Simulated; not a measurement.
# CH9BOSi2 (SMILES BCO[SiH2][SiH3]): what the fields show

```json
{"atom": "B", "x (Å)": "-1.4696", "y (Å)": "1.9672", "z (Å)": "1.1954"}
{"atom": "C", "x (Å)": "-1.1148", "y (Å)": "0.7315", "z (Å)": "0.3337"}
{"atom": "O", "x (Å)": "-0.2689", "y (Å)": "-0.0588", "z (Å)": "1.0833"}
{"atom": "Si", "x (Å)": "0.3084", "y (Å)": "-1.4263", "z (Å)": "0.1531"}
{"atom": "Si", "x (Å)": "1.9130", "y (Å)": "-0.8873", "z (Å)": "-1.2294"}
{"atom": "H", "x (Å)": "-1.0910", "y (Å)": "2.1868", "z (Å)": "2.2727"}
{"atom": "H", "x (Å)": "-2.2264", "y (Å)": "2.8162", "z (Å)": "0.7272"}
{"atom": "H", "x (Å)": "-0.5834", "y (Å)": "1.1148", "z (Å)": "-0.6040"}
{"atom": "H", "x (Å)": "-2.0436", "y (Å)": "0.1998", "z (Å)": "0.1353"}
{"atom": "H", "x (Å)": "-0.8977", "y (Å)": "-1.9455", "z (Å)": "-0.6072"}
{"atom": "H", "x (Å)": "0.6852", "y (Å)": "-2.5006", "z (Å)": "1.0816"}
{"atom": "H", "x (Å)": "1.4795", "y (Å)": "0.1823", "z (Å)": "-2.1153"}
{"atom": "H", "x (Å)": "2.9961", "y (Å)": "-0.3595", "z (Å)": "-0.4327"}
{"atom": "H", "x (Å)": "2.3003", "y (Å)": "-2.0498", "z (Å)": "-1.9649"}
```

The calculation used SCF r2SCAN, Gaussian basis.

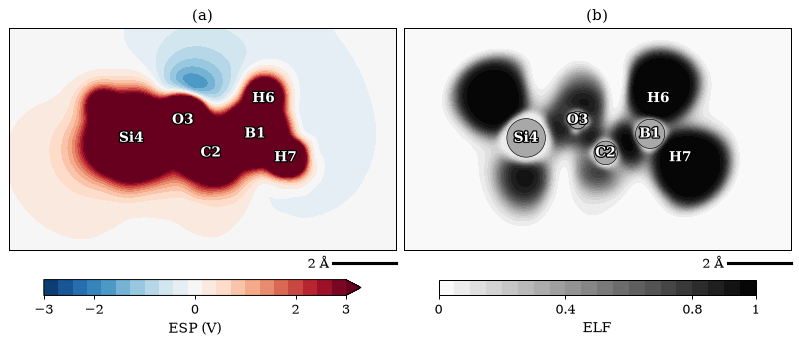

Figure 1. (a) molecular electrostatic potential; (b) ELF on the plane of atoms B1, C2 and O3. Grey discs cover the atomic cores in the ELF map.

Interpret the plot.

Answer. The section cuts through B, C, O, Si and H sites.
C–O (1.38 Å): the ELF peaks at about 0.85 between the atoms, as expected for a polar covalent bond.
C–B (1.55 Å): the ELF peaks at about 1 between the atoms; a shared electron pair.
Si–O (1.75 Å): the ELF peaks at about 0.85 between the atoms, as expected for a polar covalent bond.
B–H (1.16 Å): the ELF climbs to about 1 towards the hydrogen, as it does in any bond to H: a covalent bond by its length.
The ELF also peaks beside O3, away from the bonds: lone-pair regions.
In this plane, outside the dense part of the molecule, the potential is most negative (−1.8 V) near O3.

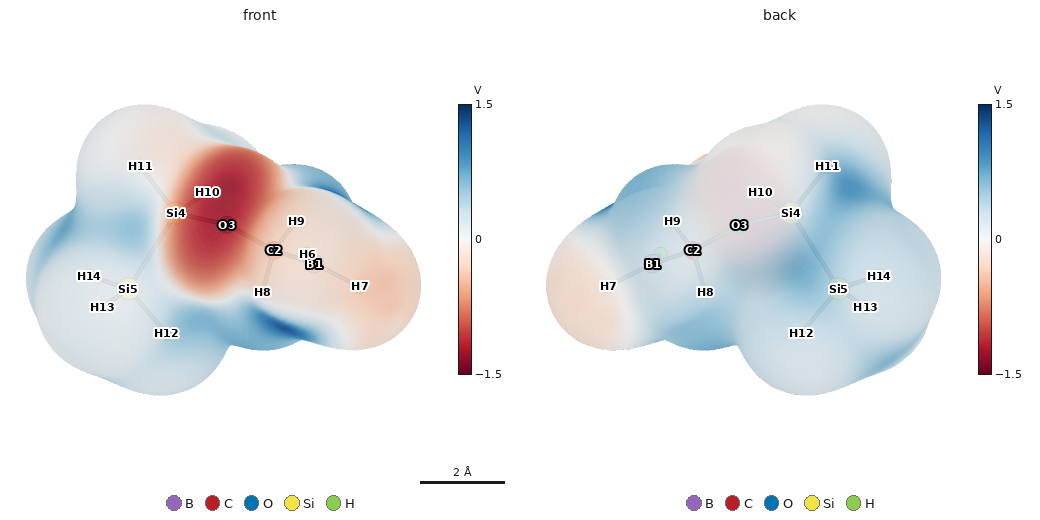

Figure 2. The electrostatic potential painted on the density surface at 0.001 e/bohr³, seen from the front and from behind; the colour scale runs from red (negative) to blue (positive).

Where is the surface potential most negative and most positive?

Answer. The most negative region (about −1.3 V, or −30 kcal/mol for a unit charge) lies over O3, the most positive (about +1.2 V, or +28 kcal/mol for a unit charge) over B1. O3 is a likely acceptor of a hydrogen bond.

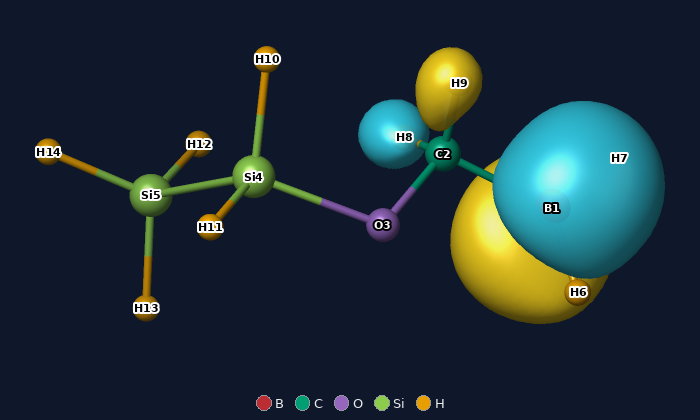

Figure 3. The LUMO at ±0.15 Å⁻³ᐟ² (yellow and cyan are the two phases), seen from one side.

Describe this orbital and give its energy.

Answer. Its weight (Hirshfeld) is mainly on B1 (about 65 %), C2 (about 10 %), H6 (about 10 %) and H7 (about 5 %). Its energy is −2.03 eV.

Run time: the run behind this (14 atoms in its input) took 24 s of wall time on one thread of Arm Neoverse N1. The host was shared with other jobs. The program was a development build.
